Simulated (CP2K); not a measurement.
# C 1s spectrum of fluoroethylene carbonate

Fluoroethylene carbonate (C₃H₃FO₃) as a free molecule: its C 1s excitations, computed by linear-response time-dependent DFT in CP2K (PBE with 45 % exact exchange, aug-cc-pVDZ basis) at a relaxed geometry; the core level is corrected by the GW2X method. Each line is drawn as a Gaussian of 0.5 eV full width. Dashed lines mark the ionisation thresholds.

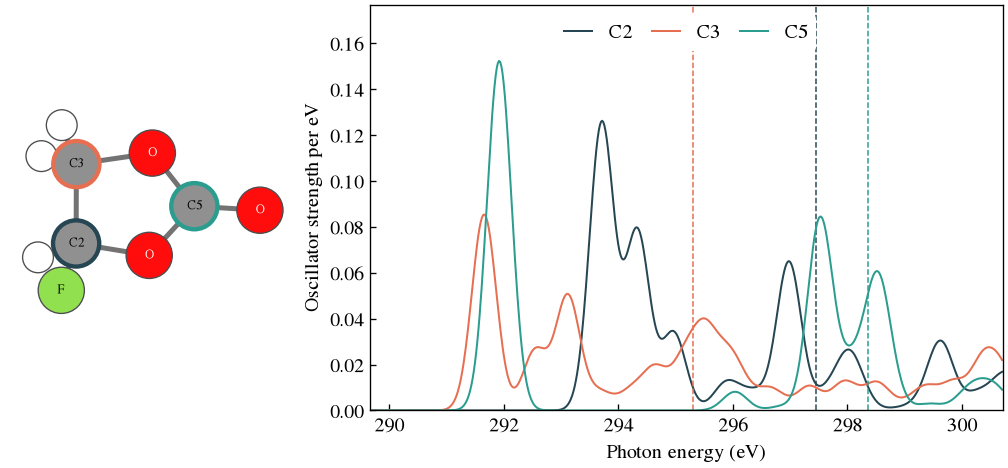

The first maxima lie at 291.7 eV for C3 (bonded to C, O and two H), 291.9 eV for C5 (bonded to three O) and 293.7 eV for C2 (bonded to C, F, O and H). The level of C5 is the deepest: its ionisation energy, 298.4 eV, exceeds that of C3 by 3.1 eV. Against measured spectra such C 1s lines come out up to 2.5 eV too high, by how much varies from molecule to molecule. Vibrations aren't included. Lines above the threshold stand for a continuum and depend on the basis set.

Run time: 36 s on 2 threads of Arm Neoverse V1, shared host (CP2K, core-level spectrum, PBEh(45%), all-electron, C3H3FO3, 10 atoms, basis aug-cc-pVDZ).
